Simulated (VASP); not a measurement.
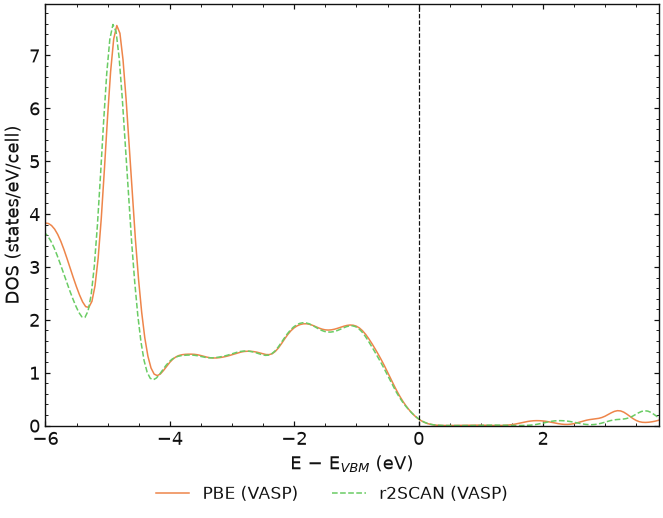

Total densities of states of ZnO, space group P1, 2 atoms in the cell, zincblende type, strained and displaced, by two methods on the same cell. The curves are built from the levels of the k mesh with Gaussians 0.4 eV wide, which also blur the band edges. Each is counted from its own valence-band top.

> What changes from one method to the other?

PBE (VASP) gives a gap of 0.86 eV and r2SCAN (VASP) gives a gap of 1.23 eV.

Settings. PBE (VASP): DFT, PBE, plane waves, PAW, 8×8×8 k mesh, 520 eV cutoff, Fermi-Dirac smearing of 0.02 eV (VASP). r2SCAN (VASP): DFT, r2SCAN, plane waves, PAW, 8×8×8 k mesh, 520 eV cutoff (VASP 6.6.1).

The atoms aren't at rest in this cell (largest force 5.8 eV/Å), so the relaxed material can differ.
